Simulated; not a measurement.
**Run report: C₂H₄OZn, molecular dynamics (part 1 of 4)**

- system: C₂H₄OZn
- method: RKS r2SCAN-D4/def2-SVP

It belongs to a series of runs on one base structure; here: dynamics from the highest image of the converged band.

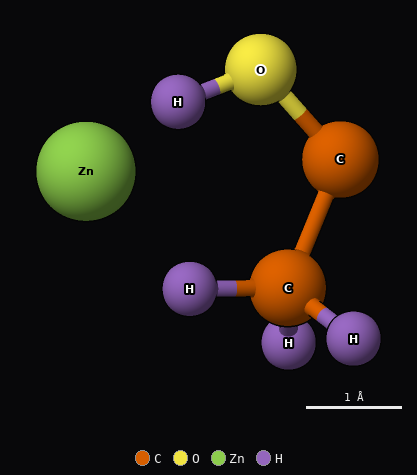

The input geometry (ball-and-stick view, seen at a tilt). Sticks mark near contacts. Bond lengths as drawn: C–C 1.49 Å, C–H 1.10 to 1.12 Å, C–O 1.30 Å and H–O 1.00 Å.

Results in brief

| quantity | value |
| --- | --- |
| outcome | finished |
| mean temperature over the second half | 208 K |
| trajectory | 200 steps, 100 fs |
| ensemble | nve |
| temperature in the input | 300.0 K |
| time step | 0.5 fs |
| potential energy (last step) | −52589.7256 eV |
| mean-field energy (last step) | −52589.6887 eV |
| largest force (length of the vector) (last step) | 1.987 eV/Å |
| hardware | 2 threads of AMD EPYC (Zen 4), 16 GiB of memory available, shared host |
| wall time | 5.3 min (CPU time 10 min) |
| peak memory | 0.16 GiB |

So short a trajectory is not equilibrated.

Input
```yaml
crystal:
  periodic: [false, false, false]
  atoms:
    - { symbol: C, position_ang: [-0.366575, 0.787408, 0.114417] }
    - { symbol: C, position_ang: [-0.095596, -0.272171, 1.120006] }
    - { symbol: O, position_ang: [1.042746, -0.865252, 0.914272] }
    - { symbol: Zn, position_ang: [-0.581827, -2.40816, -1.923753] }
    - { symbol: H, position_ang: [0.434756, 0.933069, -0.651719] }
    - { symbol: H, position_ang: [-1.318642, 0.547766, -0.391068] }
    - { symbol: H, position_ang: [-0.554311, 1.737345, 0.644734] }
    - { symbol: H, position_ang: [1.531549, -0.517005, 0.11721] }
basis:
  gaussian: { orbitals: def2-SVP }
hamiltonian:
  xc: r2scan
  dispersion: d4
md:
  timestep: 0.5
  n_steps: 200
  ensemble: nve
  temperature: 300.0
  initial_velocities: maxwell_boltzmann
  seed: 11894
```

Command:
```bash
dft run input.yaml --threads 2 --pin off --max-ram 3072MiB --backend cpu --events-out ev --progress --plain --runs-dir out
```

Log
```
Engine: dft, x86_64-unknown-linux-gnu
Functional definition: r2SCAN
  parameter k0 = 0.174
  parameter k1 = 0.065
  parameter a1 = 4.9479
  exchange = r2scan_x(k0 = k0, k1 = k1, a1 = a1)
  correlation = r2scan_c
1049 factors; their error is unknown
mean field evaluation 1: about -52582.6801 eV, gradient 5.3e1 eV
mean field evaluation 2: about -52564.2535 eV, gradient 9.1e1 eV
mean field evaluation 4: about -52589.6537 eV, gradient 8.6e0 eV
mean field evaluation 8: about -52589.8286 eV, gradient 1.8e-1 eV
mean field evaluation 16: about -52589.7730 eV, gradient 2.5e-4 eV
mean field -52589.77301603 eV, -1932.6385117107 hartree, gradient 2.6e-5 eV, S^2 0.000000; 0 other end points of the search recorded, 0 dependent functions left out
the calculation of the forces begins
reference -52589.77302931 eV, -1932.6385121987 hartree; 27, 27 occupied and 66, 66 virtual orbitals, 1049 factors
md step     0: t =     0.00 fs  T =   300.0 K  F+E_penalty+E_count = -52589.81054607 eV  E_kin = 0.232668 eV  conserved = -52589.57787807 eV  (29 SCF iters)
these checks for a lower state are left out or cut short: starts, cluster_reference, orbital_swaps, neighbouring_geometries, increment
1049 factors; their error is unknown
mean field -52589.76796835 eV, -1932.6383262120 hartree, gradient 2.4e-5 eV, S^2 0.000000; 0 other end points of the search recorded, 0 dependent functions left out
the calculation of the forces begins
reference -52589.76798164 eV, -1932.6383267003 hartree; 27, 27 occupied and 66, 66 virtual orbitals, 1049 factors
md step     1: t =     0.50 fs  T =   293.6 K  F+E_penalty+E_count = -52589.80549532 eV  E_kin = 0.227705 eV  conserved = -52589.57778988 eV  (31 SCF iters)
[... from here on the SCF iterations and repeated set-up lines of each step are left out, up to the last step ...]
md step     2: t =     1.00 fs  T =   275.7 K  F+E_penalty+E_count = -52589.79138822 eV  E_kin = 0.213789 eV  conserved = -52589.57759941 eV  (32 SCF iters)
md step     3: t =     1.50 fs  T =   249.9 K  F+E_penalty+E_count = -52589.77115266 eV  E_kin = 0.193787 eV  conserved = -52589.57736546 eV  (32 SCF iters)
md step     4: t =     2.00 fs  T =   220.9 K  F+E_penalty+E_count = -52589.74844073 eV  E_kin = 0.171295 eV  conserved = -52589.57714581 eV  (32 SCF iters)
md step     5: t =     2.50 fs  T =   193.1 K  F+E_penalty+E_count = -52589.72671763 eV  E_kin = 0.149735 eV  conserved = -52589.57698303 eV  (32 SCF iters)
md step     6: t =     3.00 fs  T =   169.8 K  F+E_penalty+E_count = -52589.70856919 eV  E_kin = 0.131668 eV  conserved = -52589.57690155 eV  (32 SCF iters)
md step     7: t =     3.50 fs  T =   152.6 K  F+E_penalty+E_count = -52589.69529426 eV  E_kin = 0.118386 eV  conserved = -52589.57690858 eV  (32 SCF iters)
md step     8: t =     4.00 fs  T =   141.6 K  F+E_penalty+E_count = -52589.68678853 eV  E_kin = 0.109795 eV  conserved = -52589.57699316 eV  (32 SCF iters)
md step     9: t =     4.50 fs  T =   134.9 K  F+E_penalty+E_count = -52589.68172710 eV  E_kin = 0.104600 eV  conserved = -52589.57712687 eV  (32 SCF iters)
md step    10: t =     5.00 fs  T =   129.9 K  F+E_penalty+E_count = -52589.67803333 eV  E_kin = 0.100767 eV  conserved = -52589.57726589 eV  (32 SCF iters)
md step    11: t =     5.50 fs  T =   124.1 K  F+E_penalty+E_count = -52589.67358567 eV  E_kin = 0.096227 eV  conserved = -52589.57735826 eV  (32 SCF iters)
md step    12: t =     6.00 fs  T =   115.6 K  F+E_penalty+E_count = -52589.66703656 eV  E_kin = 0.089678 eV  conserved = -52589.57735813 eV  (32 SCF iters)
md step    13: t =     6.50 fs  T =   104.8 K  F+E_penalty+E_count = -52589.65851035 eV  E_kin = 0.081264 eV  conserved = -52589.57724616 eV  (31 SCF iters)
md step    14: t =     7.00 fs  T =    93.9 K  F+E_penalty+E_count = -52589.64986227 eV  E_kin = 0.072813 eV  conserved = -52589.57704952 eV  (31 SCF iters)
md step    15: t =     7.50 fs  T =    86.9 K  F+E_penalty+E_count = -52589.64421820 eV  E_kin = 0.067374 eV  conserved = -52589.57684383 eV  (32 SCF iters)
md step    16: t =     8.00 fs  T =    87.8 K  F+E_penalty+E_count = -52589.64478810 eV  E_kin = 0.068062 eV  conserved = -52589.57672635 eV  (32 SCF iters)
md step    17: t =     8.50 fs  T =    98.8 K  F+E_penalty+E_count = -52589.65337871 eV  E_kin = 0.076612 eV  conserved = -52589.57676642 eV  (31 SCF iters)
md step    18: t =     9.00 fs  T =   119.1 K  F+E_penalty+E_count = -52589.66934965 eV  E_kin = 0.092386 eV  conserved = -52589.57696342 eV  (30 SCF iters)
md step    19: t =     9.50 fs  T =   144.9 K  F+E_penalty+E_count = -52589.68962733 eV  E_kin = 0.112383 eV  conserved = -52589.57724476 eV  (32 SCF iters)
md step    20: t =    10.00 fs  T =   170.6 K  F+E_penalty+E_count = -52589.70980202 eV  E_kin = 0.132295 eV  conserved = -52589.57750721 eV  (33 SCF iters)
md step    21: t =    10.50 fs  T =   190.9 K  F+E_penalty+E_count = -52589.72570798 eV  E_kin = 0.148039 eV  conserved = -52589.57766855 eV  (33 SCF iters)
md step    22: t =    11.00 fs  T =   202.4 K  F+E_penalty+E_count = -52589.73470875 eV  E_kin = 0.157011 eV  conserved = -52589.57769754 eV  (32 SCF iters)
md step    23: t =    11.50 fs  T =   204.5 K  F+E_penalty+E_count = -52589.73622133 eV  E_kin = 0.158609 eV  conserved = -52589.57761218 eV  (33 SCF iters)
md step    24: t =    12.00 fs  T =   198.6 K  F+E_penalty+E_count = -52589.73148383 eV  E_kin = 0.154026 eV  conserved = -52589.57745744 eV  (33 SCF iters)
md step    25: t =    12.50 fs  T =   187.7 K  F+E_penalty+E_count = -52589.72287569 eV  E_kin = 0.145592 eV  conserved = -52589.57728351 eV  (33 SCF iters)
md step    26: t =    13.00 fs  T =   175.4 K  F+E_penalty+E_count = -52589.71312748 eV  E_kin = 0.135995 eV  conserved = -52589.57713220 eV  (32 SCF iters)
md step    27: t =    13.50 fs  T =   164.5 K  F+E_penalty+E_count = -52589.70464282 eV  E_kin = 0.127611 eV  conserved = -52589.57703195 eV  (33 SCF iters)
md step    28: t =    14.00 fs  T =   157.3 K  F+E_penalty+E_count = -52589.69902572 eV  E_kin = 0.122028 eV  conserved = -52589.57699779 eV  (32 SCF iters)
md step    29: t =    14.50 fs  T =   154.5 K  F+E_penalty+E_count = -52589.69683014 eV  E_kin = 0.119799 eV  conserved = -52589.57703124 eV  (32 SCF iters)
md step    30: t =    15.00 fs  T =   155.3 K  F+E_penalty+E_count = -52589.69753762 eV  E_kin = 0.120418 eV  conserved = -52589.57711945 eV  (32 SCF iters)
md step    31: t =    15.50 fs  T =   158.0 K  F+E_penalty+E_count = -52589.69977238 eV  E_kin = 0.122537 eV  conserved = -52589.57723517 eV  (32 SCF iters)
md step    32: t =    16.00 fs  T =   160.4 K  F+E_penalty+E_count = -52589.70174889 eV  E_kin = 0.124410 eV  conserved = -52589.57733912 eV  (32 SCF iters)
md step    33: t =    16.50 fs  T =   160.5 K  F+E_penalty+E_count = -52589.70190118 eV  E_kin = 0.124513 eV  conserved = -52589.57738792 eV  (32 SCF iters)
md step    34: t =    17.00 fs  T =   157.6 K  F+E_penalty+E_count = -52589.69955700 eV  E_kin = 0.122208 eV  conserved = -52589.57734869 eV  (32 SCF iters)
md step    35: t =    17.50 fs  T =   152.4 K  F+E_penalty+E_count = -52589.69542180 eV  E_kin = 0.118203 eV  conserved = -52589.57721868 eV  (32 SCF iters)
md step    36: t =    18.00 fs  T =   147.7 K  F+E_penalty+E_count = -52589.69159000 eV  E_kin = 0.114553 eV  conserved = -52589.57703720 eV  (31 SCF iters)
md step    37: t =    18.50 fs  T =   147.0 K  F+E_penalty+E_count = -52589.69090981 eV  E_kin = 0.114030 eV  conserved = -52589.57688017 eV  (29 SCF iters)
md step    38: t =    19.00 fs  T =   153.4 K  F+E_penalty+E_count = -52589.69581092 eV  E_kin = 0.118982 eV  conserved = -52589.57682894 eV  (32 SCF iters)
md step    39: t =    19.50 fs  T =   167.8 K  F+E_penalty+E_count = -52589.70707684 eV  E_kin = 0.130151 eV  conserved = -52589.57692563 eV  (32 SCF iters)
md step    40: t =    20.00 fs  T =   188.4 K  F+E_penalty+E_count = -52589.72322477 eV  E_kin = 0.146080 eV  conserved = -52589.57714436 eV  (32 SCF iters)
md step    41: t =    20.50 fs  T =   210.8 K  F+E_penalty+E_count = -52589.74090636 eV  E_kin = 0.163504 eV  conserved = -52589.57740205 eV  (32 SCF iters)
md step    42: t =    21.00 fs  T =   230.2 K  F+E_penalty+E_count = -52589.75616046 eV  E_kin = 0.178557 eV  conserved = -52589.57760386 eV  (32 SCF iters)
md step    43: t =    21.50 fs  T =   242.6 K  F+E_penalty+E_count = -52589.76585356 eV  E_kin = 0.188164 eV  conserved = -52589.57768978 eV  (32 SCF iters)
md step    44: t =    22.00 fs  T =   246.2 K  F+E_penalty+E_count = -52589.76861430 eV  E_kin = 0.190961 eV  conserved = -52589.57765376 eV  (32 SCF iters)
md step    45: t =    22.50 fs  T =   241.7 K  F+E_penalty+E_count = -52589.76495339 eV  E_kin = 0.187420 eV  conserved = -52589.57753319 eV  (32 SCF iters)
md step    46: t =    23.00 fs  T =   231.2 K  F+E_penalty+E_count = -52589.75671584 eV  E_kin = 0.179334 eV  conserved = -52589.57738178 eV  (32 SCF iters)
md step    47: t =    23.50 fs  T =   217.9 K  F+E_penalty+E_count = -52589.74625918 eV  E_kin = 0.169013 eV  conserved = -52589.57724623 eV  (32 SCF iters)
md step    48: t =    24.00 fs  T =   204.4 K  F+E_penalty+E_count = -52589.73571593 eV  E_kin = 0.158560 eV  conserved = -52589.57715552 eV  (32 SCF iters)
md step    49: t =    24.50 fs  T =   192.6 K  F+E_penalty+E_count = -52589.72651968 eV  E_kin = 0.149399 eV  conserved = -52589.57712077 eV  (32 SCF iters)
md step    50: t =    25.00 fs  T =   183.2 K  F+E_penalty+E_count = -52589.71921213 eV  E_kin = 0.142072 eV  conserved = -52589.57713995 eV  (31 SCF iters)
md step    51: t =    25.50 fs  T =   175.7 K  F+E_penalty+E_count = -52589.71347004 eV  E_kin = 0.136268 eV  conserved = -52589.57720189 eV  (30 SCF iters)
md step    52: t =    26.00 fs  T =   168.9 K  F+E_penalty+E_count = -52589.70829406 eV  E_kin = 0.131007 eV  conserved = -52589.57728704 eV  (32 SCF iters)
md step    53: t =    26.50 fs  T =   161.1 K  F+E_penalty+E_count = -52589.70233637 eV  E_kin = 0.124968 eV  conserved = -52589.57736812 eV  (32 SCF iters)
md step    54: t =    27.00 fs  T =   150.8 K  F+E_penalty+E_count = -52589.69435337 eV  E_kin = 0.116941 eV  conserved = -52589.57741197 eV  (31 SCF iters)
md step    55: t =    27.50 fs  T =   137.1 K  F+E_penalty+E_count = -52589.68373808 eV  E_kin = 0.106352 eV  conserved = -52589.57738650 eV  (31 SCF iters)
md step    56: t =    28.00 fs  T =   120.9 K  F+E_penalty+E_count = -52589.67100879 eV  E_kin = 0.093734 eV  conserved = -52589.57727471 eV  (29 SCF iters)
md step    57: t =    28.50 fs  T =   104.4 K  F+E_penalty+E_count = -52589.65804109 eV  E_kin = 0.080950 eV  conserved = -52589.57709064 eV  (32 SCF iters)
md step    58: t =    29.00 fs  T =    91.4 K  F+E_penalty+E_count = -52589.64780661 eV  E_kin = 0.070919 eV  conserved = -52589.57688794 eV  (32 SCF iters)
md step    59: t =    29.50 fs  T =    86.1 K  F+E_penalty+E_count = -52589.64351026 eV  E_kin = 0.066762 eV  conserved = -52589.57674843 eV  (32 SCF iters)
md step    60: t =    30.00 fs  T =    91.0 K  F+E_penalty+E_count = -52589.64732572 eV  E_kin = 0.070580 eV  conserved = -52589.57674587 eV  (32 SCF iters)
md step    61: t =    30.50 fs  T =   106.2 K  F+E_penalty+E_count = -52589.65928589 eV  E_kin = 0.082385 eV  conserved = -52589.57690091 eV  (32 SCF iters)
md step    62: t =    31.00 fs  T =   128.7 K  F+E_penalty+E_count = -52589.67699331 eV  E_kin = 0.099834 eV  conserved = -52589.57715973 eV  (32 SCF iters)
md step    63: t =    31.50 fs  T =   153.5 K  F+E_penalty+E_count = -52589.69644993 eV  E_kin = 0.119032 eV  conserved = -52589.57741805 eV  (32 SCF iters)
md step    64: t =    32.00 fs  T =   175.4 K  F+E_penalty+E_count = -52589.71364102 eV  E_kin = 0.136064 eV  conserved = -52589.57757749 eV  (32 SCF iters)
md step    65: t =    32.50 fs  T =   191.4 K  F+E_penalty+E_count = -52589.72603964 eV  E_kin = 0.148445 eV  conserved = -52589.57759463 eV  (32 SCF iters)
md step    66: t =    33.00 fs  T =   200.9 K  F+E_penalty+E_count = -52589.73328926 eV  E_kin = 0.155795 eV  conserved = -52589.57749473 eV  (32 SCF iters)
md step    67: t =    33.50 fs  T =   205.7 K  F+E_penalty+E_count = -52589.73684853 eV  E_kin = 0.159501 eV  conserved = -52589.57734753 eV  (32 SCF iters)
md step    68: t =    34.00 fs  T =   208.5 K  F+E_penalty+E_count = -52589.73894802 eV  E_kin = 0.161722 eV  conserved = -52589.57722557 eV  (31 SCF iters)
md step    69: t =    34.50 fs  T =   211.9 K  F+E_penalty+E_count = -52589.74147616 eV  E_kin = 0.164304 eV  conserved = -52589.57717191 eV  (32 SCF iters)
md step    70: t =    35.00 fs  T =   216.7 K  F+E_penalty+E_count = -52589.74529039 eV  E_kin = 0.168099 eV  conserved = -52589.57719110 eV  (32 SCF iters)
md step    71: t =    35.50 fs  T =   222.9 K  F+E_penalty+E_count = -52589.75010731 eV  E_kin = 0.172846 eV  conserved = -52589.57726146 eV  (32 SCF iters)
md step    72: t =    36.00 fs  T =   228.8 K  F+E_penalty+E_count = -52589.75481139 eV  E_kin = 0.177458 eV  conserved = -52589.57735328 eV  (32 SCF iters)
md step    73: t =    36.50 fs  T =   232.7 K  F+E_penalty+E_count = -52589.75791062 eV  E_kin = 0.180469 eV  conserved = -52589.57744180 eV  (32 SCF iters)
md step    74: t =    37.00 fs  T =   232.6 K  F+E_penalty+E_count = -52589.75794249 eV  E_kin = 0.180433 eV  conserved = -52589.57750959 eV  (32 SCF iters)
md step    75: t =    37.50 fs  T =   227.2 K  F+E_penalty+E_count = -52589.75378046 eV  E_kin = 0.176238 eV  conserved = -52589.57754241 eV  (29 SCF iters)
md step    76: t =    38.00 fs  T =   215.8 K  F+E_penalty+E_count = -52589.74488457 eV  E_kin = 0.167358 eV  conserved = -52589.57752630 eV  (32 SCF iters)
md step    77: t =    38.50 fs  T =   198.7 K  F+E_penalty+E_count = -52589.73153426 eV  E_kin = 0.154085 eV  conserved = -52589.57744883 eV  (32 SCF iters)
md step    78: t =    39.00 fs  T =   177.6 K  F+E_penalty+E_count = -52589.71501343 eV  E_kin = 0.137706 eV  conserved = -52589.57730721 eV  (32 SCF iters)
md step    79: t =    39.50 fs  T =   155.4 K  F+E_penalty+E_count = -52589.69762251 eV  E_kin = 0.120502 eV  conserved = -52589.57712015 eV  (32 SCF iters)
md step    80: t =    40.00 fs  T =   135.9 K  F+E_penalty+E_count = -52589.68234849 eV  E_kin = 0.105415 eV  conserved = -52589.57693383 eV  (32 SCF iters)
md step    81: t =    40.50 fs  T =   122.9 K  F+E_penalty+E_count = -52589.67211937 eV  E_kin = 0.095306 eV  conserved = -52589.57681320 eV  (32 SCF iters)
md step    82: t =    41.00 fs  T =   118.6 K  F+E_penalty+E_count = -52589.66880681 eV  E_kin = 0.091995 eV  conserved = -52589.57681186 eV  (31 SCF iters)
md step    83: t =    41.50 fs  T =   123.1 K  F+E_penalty+E_count = -52589.67241760 eV  E_kin = 0.095478 eV  conserved = -52589.57693988 eV  (31 SCF iters)
md step    84: t =    42.00 fs  T =   133.9 K  F+E_penalty+E_count = -52589.68095919 eV  E_kin = 0.103809 eV  conserved = -52589.57715012 eV  (32 SCF iters)
md step    85: t =    42.50 fs  T =   146.7 K  F+E_penalty+E_count = -52589.69116858 eV  E_kin = 0.113810 eV  conserved = -52589.57735844 eV  (32 SCF iters)
md step    86: t =    43.00 fs  T =   157.7 K  F+E_penalty+E_count = -52589.69980273 eV  E_kin = 0.122319 eV  conserved = -52589.57748416 eV  (32 SCF iters)
md step    87: t =    43.50 fs  T =   164.3 K  F+E_penalty+E_count = -52589.70487726 eV  E_kin = 0.127390 eV  conserved = -52589.57748710 eV  (32 SCF iters)
md step    88: t =    44.00 fs  T =   166.2 K  F+E_penalty+E_count = -52589.70629405 eV  E_kin = 0.128913 eV  conserved = -52589.57738144 eV  (33 SCF iters)
md step    89: t =    44.50 fs  T =   165.6 K  F+E_penalty+E_count = -52589.70563820 eV  E_kin = 0.128414 eV  conserved = -52589.57722421 eV  (33 SCF iters)
md step    90: t =    45.00 fs  T =   165.3 K  F+E_penalty+E_count = -52589.70531299 eV  E_kin = 0.128226 eV  conserved = -52589.57708668 eV  (33 SCF iters)
md step    91: t =    45.50 fs  T =   168.2 K  F+E_penalty+E_count = -52589.70744548 eV  E_kin = 0.130422 eV  conserved = -52589.57702322 eV  (33 SCF iters)
md step    92: t =    46.00 fs  T =   175.3 K  F+E_penalty+E_count = -52589.71303821 eV  E_kin = 0.135986 eV  conserved = -52589.57705191 eV  (33 SCF iters)
md step    93: t =    46.50 fs  T =   186.3 K  F+E_penalty+E_count = -52589.72166713 eV  E_kin = 0.144513 eV  conserved = -52589.57715454 eV  (29 SCF iters)
md step    94: t =    47.00 fs  T =   199.1 K  F+E_penalty+E_count = -52589.73173695 eV  E_kin = 0.154445 eV  conserved = -52589.57729217 eV  (33 SCF iters)
md step    95: t =    47.50 fs  T =   211.0 K  F+E_penalty+E_count = -52589.74106994 eV  E_kin = 0.163645 eV  conserved = -52589.57742447 eV  (32 SCF iters)
md step    96: t =    48.00 fs  T =   219.2 K  F+E_penalty+E_count = -52589.74753900 eV  E_kin = 0.170018 eV  conserved = -52589.57752139 eV  (32 SCF iters)
md step    97: t =    48.50 fs  T =   221.8 K  F+E_penalty+E_count = -52589.74955776 eV  E_kin = 0.171993 eV  conserved = -52589.57756521 eV  (33 SCF iters)
md step    98: t =    49.00 fs  T =   217.7 K  F+E_penalty+E_count = -52589.74638765 eV  E_kin = 0.168842 eV  conserved = -52589.57754611 eV  (33 SCF iters)
md step    99: t =    49.50 fs  T =   207.4 K  F+E_penalty+E_count = -52589.73830961 eV  E_kin = 0.160850 eV  conserved = -52589.57745956 eV  (33 SCF iters)
md step   100: t =    50.00 fs  T =   192.6 K  F+E_penalty+E_count = -52589.72668501 eV  E_kin = 0.149373 eV  conserved = -52589.57731176 eV  (33 SCF iters)
md step   101: t =    50.50 fs  T =   176.3 K  F+E_penalty+E_count = -52589.71383618 eV  E_kin = 0.136709 eV  conserved = -52589.57712757 eV  (33 SCF iters)
md step   102: t =    51.00 fs  T =   162.0 K  F+E_penalty+E_count = -52589.70263120 eV  E_kin = 0.125677 eV  conserved = -52589.57695468 eV  (33 SCF iters)
md step   103: t =    51.50 fs  T =   153.3 K  F+E_penalty+E_count = -52589.69573354 eV  E_kin = 0.118881 eV  conserved = -52589.57685247 eV  (33 SCF iters)
```
